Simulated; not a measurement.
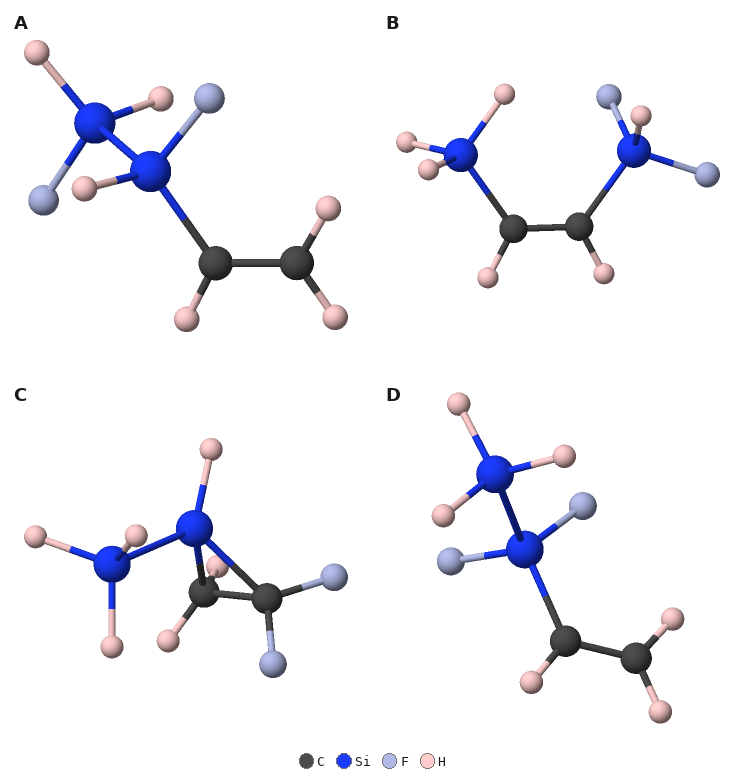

```sh
dft run in.yaml --threads 2 --pin off --events-out ev --progress --plain --max-ram 22528MiB --backend cuda --devices 0, --max-vram 18GiB
```

```yaml
crystal:
  periodic: [false, false, false]
  atoms:
    - {symbol: C, position_ang: [-1.092445, 2.063239, 0.275135]}
    - {symbol: C, position_ang: [-0.029611, 1.408159, -0.186985]}
    - {symbol: Si, position_ang: [-0.127149, -0.336997, -0.771790]}
    - {symbol: F, position_ang: [-1.670923, -0.735914, -0.855722]}
    - {symbol: F, position_ang: [0.455132, -0.427634, -2.255397]}
    - {symbol: Si, position_ang: [0.994228, -1.910468, 0.552813]}
    - {symbol: H, position_ang: [-2.075971, 1.603836, 0.304505]}
    - {symbol: H, position_ang: [-1.028398, 3.085605, 0.636562]}
    - {symbol: H, position_ang: [0.935112, 1.912877, -0.192377]}
    - {symbol: H, position_ang: [0.911565, -3.262380, -0.058668]}
    - {symbol: H, position_ang: [2.422764, -1.514933, 0.678178]}
    - {symbol: H, position_ang: [0.382898, -1.940589, 1.907647]}
basis:
  gaussian: {orbitals: def2-TZVPP}
hamiltonian: {xc: {name: B3LYP}, dispersion: d4}
output: {forces: true, orbitals: {seedname: orbitals}}
```

Question: Which picture belongs to the input above?

Answer: D. The file holds C2H6F2Si2, `C=C[Si](F)(F)[SiH3]`.

Cost: 4 timed runs behind this (inputs of 12 atoms) took 3.6 to 44 s of wall time each, on 2 threads of AMD EPYC 7R13, plus one NVIDIA H100 GPU for 2 of the runs. The hosts and some GPUs were shared, so the times are rough. The program was a development build.
